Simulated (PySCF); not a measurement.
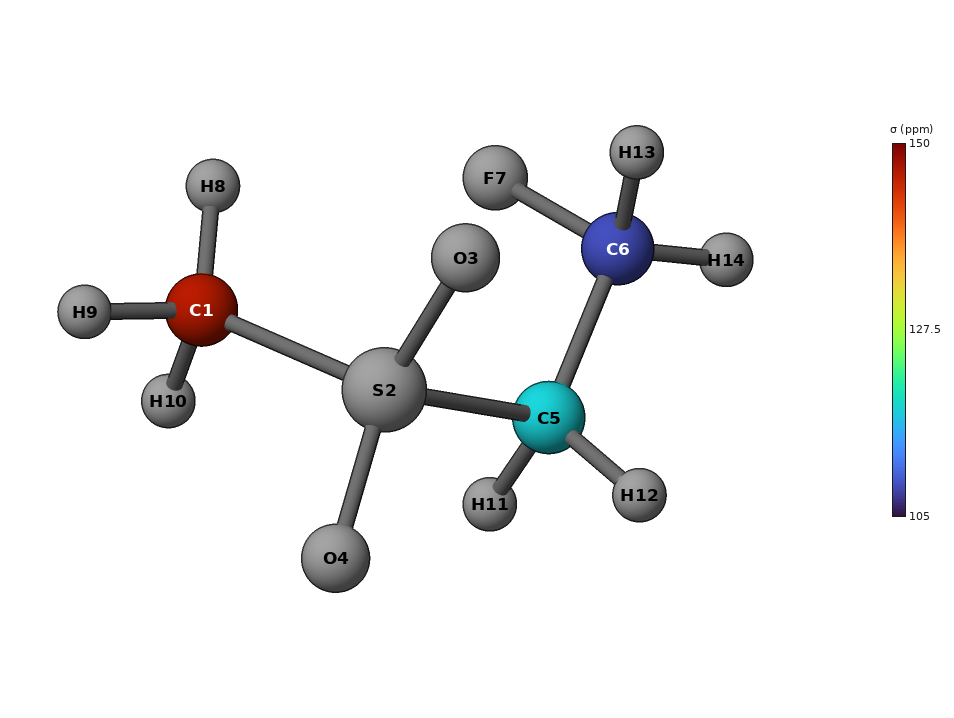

Atoms are coloured by their isotropic NMR shieldings (C only, the others grey). Geometry: a frame of a GFN2-xTB molecular-dynamics simulation, not a minimum. Method: GIAO PBE0/pcSseg-1 NMR shielding, non-relativistic, gas phase (PySCF 2.14.0).

List the isotropic NMR shieldings of the C atoms.

```csv
atom,σ (ppm)
C1,146.6
C5,117.9
C6,108.7
```

The PBE0/pcSseg-1 NMR shielding run behind this (14 atoms in its input) took 50 s of wall time on one thread (processor not recorded).
